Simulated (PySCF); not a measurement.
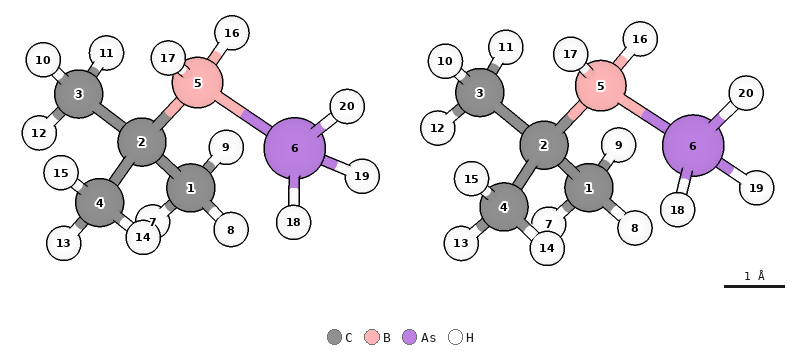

Two geometries of C₄H₁₄AsB, drawn at one scale. One is the start of a relaxation, the other its converged end. Style: ball-and-stick. Shown at a tilt.

Level of theory: PySCF, PBE0-D3(BJ)/def2-SVP geometry optimisation, gas phase. 

### Which geometry has the lower energy?

The right one is the relaxed one. The start comes from GFN2-xTB. The energy falls by 4.13 kcal/mol in 10 geometry steps. The largest force component goes from 0.77 to 0.02 eV/Å. The largest move after the best rigid fit is that of H18, 0.48 Å. By element the largest moves are H 0.48 Å, As 0.13 Å, C 0.13 Å, B 0.11 Å. Among the contacts that change: B5–H16 1.194 → 1.227 Å, B5–As6 2.116 → 2.085 Å, As6–H20 1.481 → 1.508 Å, As6–H18 1.489 → 1.512 Å. Among the angles between lasting bonds that change: B5–As6–H18 128.4° → 121.5°, H18–As6–H19 93.0° → 98.3°, H18–As6–H20 93.2° → 98.6°.

The PBE0-D3(BJ)/def2-SVP geometry optimisation behind this (20 atoms in its input) needed 2.9 min on one thread (processor not recorded).
